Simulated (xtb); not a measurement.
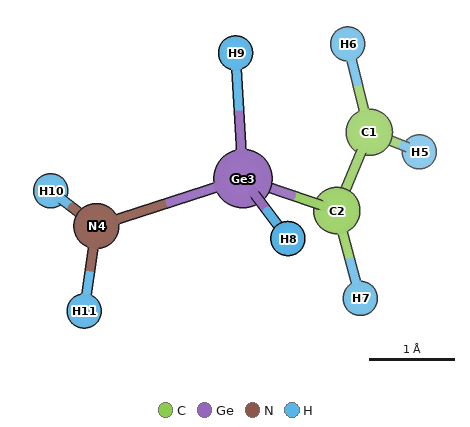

Fig. 1: The structure as given in the input (ball-and-stick view, seen at a tilt; atoms are numbered from 1 in the order of the input). Sticks mark near contacts.

C$_{2}$H$_{7}$GeN: energy and gradient calculation

The run: energy and gradient calculation of C$_{2}$H$_{7}$GeN, SMILES C=[CH][GeH2][NH2]. Method and program: GFN0-xTB (xtb 6.7.1).

The geometry comes from this level: GFN2-xTB.

**Input file (input.xyz)**
```
11
start
C      0.354090     1.659220    -1.141370
C      0.534740     0.999920    -0.009840
Ge    -0.690760    -0.379290     0.661990
N     -0.072740    -2.082620     0.508780
H      1.052260     2.398410    -1.506380
H     -0.519390     1.490990    -1.753040
H      1.423580     1.197400     0.578730
H     -0.952140    -0.209240     2.130940
H     -1.974400    -0.360740    -0.114580
H      0.116760    -2.394970    -0.434000
H      0.728010    -2.319080     1.078780
```

Hardware: 1 thread of Intel Xeon (Granite Rapids), 96 GiB of memory available, shared host.

Launched with:
```bash
xtb input.xyz --grad --gfn 0 > out.txt
```

**Log**
```
* xtb version 6.7.1
   ID    Z sym.   atoms
    1    6 C      1, 2
    2   32 Ge     3
    3    7 N      4
    4    1 H      5-11

           -------------------------------------------------
          |                Calculation Setup                |
           -------------------------------------------------

          program call               : xtb input.xyz --grad --gfn 0
          coordinate file            : input.xyz
          omp threads                :                     1

           -------------------------------------------------
          |                 G F N 0 - x T B                 |
           -------------------------------------------------

      * Hamiltonian:
        H0-scaling (s, p, d)           2.000000    2.486800    2.270000
        zeta-weighting                 1.000000
      * Dispersion:
        s8                             2.850000
        a1                             0.800000
        a2                             4.600000
        s9                             0.000000
      * Repulsion:
        kExp                           1.500000
        rExp                           1.000000
      * Coulomb:
        alpha                          0.000000
        third order                    atomic
        anisotropic                    false
      * Polar bond correction:
        rad-shift                      0.053700
        strength                      -0.012900
        en-exp                         3.484700
        en-scale                       0.509700

          ...................................................
          :                      SETUP                      :
          :.................................................:
          :  # basis functions                  36          :
          :  # atomic orbitals                  35          :
          :  # shells                           23          :
          :  # electrons                        24          :
          :  electronic temp.          300.0000000     K    :
          :  accuracy                    1.0000000          :
          :  -> integral cutoff          0.2500000E+02      :
          :  -> integral neglect         0.1000000E-07      :
          ...................................................
  Checking positiv definite overlap ...  done.

         #    Occupation            Energy/Eh            Energy/eV
      -------------------------------------------------------------
         1        2.0000           -0.6892158             -18.7545
       ...           ...                  ...                  ...
         6        2.0000           -0.5475854             -14.9006
         7        2.0000           -0.5138104             -13.9815
         8        2.0000           -0.5062419             -13.7755
         9        2.0000           -0.4969535             -13.5228
        10        2.0000           -0.4719318             -12.8419
        11        2.0000           -0.4506420             -12.2626
        12        2.0000           -0.4397631             -11.9666 (HOMO)
        13                         -0.2705610              -7.3623 (LUMO)
        14                         -0.1898459              -5.1660
        15                         -0.1603961              -4.3646
        16                         -0.1430414              -3.8924
        17                         -0.1293151              -3.5188
       ...                                ...                  ...
        35                          1.3917806              37.8723
      -------------------------------------------------------------
                  HL-Gap            0.1692021 Eh            4.6042 eV
             Fermi-level            0.0000000 Eh            0.0000 eV

 EHT (total)                   0 d,  0 h,  0 min,  0.002 sec
 EHT setup                      ...        0 min,  0.000 sec (  2.624%)
 Coordination number            ...        0 min,  0.000 sec (  1.642%)
 EEQ model density              ...        0 min,  0.000 sec (  1.385%)
 D4 Dispersion                  ...        0 min,  0.000 sec (  5.263%)
 Integral evaluation            ...        0 min,  0.001 sec ( 29.134%)
 Cholesky factorization         ...        0 min,  0.000 sec (  1.529%)
 Zeroth order Hamiltonian       ...        0 min,  0.000 sec ( 11.273%)
 Gradient calculation           ...        0 min,  0.001 sec ( 44.669%)

         :::::::::::::::::::::::::::::::::::::::::::::::::::::
         ::                     SUMMARY                     ::
         :::::::::::::::::::::::::::::::::::::::::::::::::::::
         :: total energy             -13.084536549543 Eh    ::
         :: gradient norm              0.020659564991 Eh/a0 ::
         :: HOMO-LUMO gap              4.604223722625 eV    ::
         ::.................................................::
         :: H0 energy                -13.082182065502 Eh    ::
         :: repulsion energy           0.187814022010 Eh    ::
         :: electrostat energy        -0.187696203550 Eh    ::
         :: -> Gsolv                   0.000000000000 Eh    ::
         ::    -> Gsasa                0.000000000000 Eh    ::
         ::    -> Gshift               0.000000000000 Eh    ::
         :: dispersion energy         -0.002472302500 Eh    ::
         :: short-range corr.         -0.000000000000 Eh    ::
         :: add. restraining           0.000000000000 Eh    ::
         :: total charge              -0.000000000000 e     ::
         :::::::::::::::::::::::::::::::::::::::::::::::::::::

           -------------------------------------------------
          |                Property Printout                |
           -------------------------------------------------

    * Orbital Energies and Occupations

         #    Occupation            Energy/Eh            Energy/eV
      -------------------------------------------------------------
         1        2.0000           -0.6892158             -18.7545
         2        2.0000           -0.6413981             -17.4533
         3        2.0000           -0.6276070             -17.0781
         4        2.0000           -0.5916793             -16.1004
         5        2.0000           -0.5642627             -15.3544
         6        2.0000           -0.5475854             -14.9006
         7        2.0000           -0.5138104             -13.9815
         8        2.0000           -0.5062419             -13.7755
         9        2.0000           -0.4969535             -13.5228
        10        2.0000           -0.4719318             -12.8419
        11        2.0000           -0.4506420             -12.2626
        12        2.0000           -0.4397631             -11.9666 (HOMO)
        13                         -0.2705610              -7.3623 (LUMO)
        14                         -0.1898459              -5.1660
        15                         -0.1603961              -4.3646
        16                         -0.1430414              -3.8924
        17                         -0.1293151              -3.5188
        18                         -0.1173345              -3.1928
        19                         -0.1070915              -2.9141
        20                         -0.1052490              -2.8640
        21                         -0.0916272              -2.4933
        22                         -0.0607487              -1.6531
        23                         -0.0163178              -0.4440
       ...                                ...                  ...
        35                          1.3917806              37.8723
      -------------------------------------------------------------
                  HL-Gap            0.1692021 Eh            4.6042 eV
             Fermi-level            0.0000000 Eh            0.0000 eV

     #   Z          covCN         q      C6AA      α(0)
     1   6 C        2.853    -0.259    36.951     9.931
     2   6 C        2.794    -0.338    39.649    10.282
     3  32 Ge       3.618     0.757   171.646    23.392
     4   7 N        2.553    -1.275    67.284    12.279
     5   1 H        0.926     0.143     1.442     1.878
     6   1 H        0.926     0.135     1.500     1.915
     7   1 H        0.925     0.156     1.352     1.818
     8   1 H        0.938    -0.080     4.919     3.467
     9   1 H        0.938    -0.076     4.795     3.424
    10   1 H        0.861     0.421     0.443     1.043
    11   1 H        0.861     0.417     0.449     1.050

 Mol. C6AA /au·bohr⁶  :       1839.577262
 Mol. C8AA /au·bohr⁸  :      68884.393575
 Mol. α(0) /au        :         70.479327

Wiberg/Mayer (AO) data.
largest (>0.10) Wiberg bond orders for each atom

 ---------------------------------------------------------------------------
     #   Z sym  total        # sym  WBO       # sym  WBO       # sym  WBO
 ---------------------------------------------------------------------------
     1   6 C    3.990 --     2 C    1.963     5 H    0.976     6 H    0.968
     2   6 C    3.962 --     1 C    1.963     7 H    0.951     3 Ge   0.946
     3  32 Ge   3.898 --     4 N    1.034     2 C    0.946     9 H    0.885
                             8 H    0.884
     4   7 N    3.033 --     3 Ge   1.034    10 H    0.948    11 H    0.948
     5   1 H    0.989 --     1 C    0.976
     6   1 H    0.986 --     1 C    0.968
     7   1 H    0.988 --     2 C    0.951
     8   1 H    0.972 --     3 Ge   0.884
     9   1 H    0.970 --     3 Ge   0.885
    10   1 H    0.970 --     4 N    0.948
    11   1 H    0.970 --     4 N    0.948
 ---------------------------------------------------------------------------

Topologies differ in total number of bonds
Writing topology from bond orders to xtbtopo.mol

 dipole moment from electron density (au)
     X       Y       Z
   0.7015   0.3312  -0.4050  total (Debye):    2.224

           -------------------------------------------------
          | TOTAL ENERGY              -13.084536549543 Eh   |
          | GRADIENT NORM               0.020659564991 Eh/α |
          | HOMO-LUMO GAP               4.604223722625 eV   |
           -------------------------------------------------

------------------------------------------------------------------------
------------------------------------------------------------------------
 total:
 *  cpu-time:     0 d,  0 h,  0 min,  0.009 sec
 * ratio c/w:     1.000 speedup
 SCF:
 *  cpu-time:     0 d,  0 h,  0 min,  0.002 sec
 * ratio c/w:     0.999 speedup
```

**Standard error**
```
normal termination of xtb
```

**Summary**

| quantity | value |
| --- | --- |
| outcome | converged |
| electrons treated | 24 |
| total energy | −13.084537 hartree |
| dispersion energy | −0.002472 hartree |
| basis functions | 36 |
| largest force | 0.640 eV/Å |
| HOMO | −11.97 eV |
| LUMO | −7.36 eV |
| dipole moment | 2.22 D |
| peak memory | 0.07 GiB |
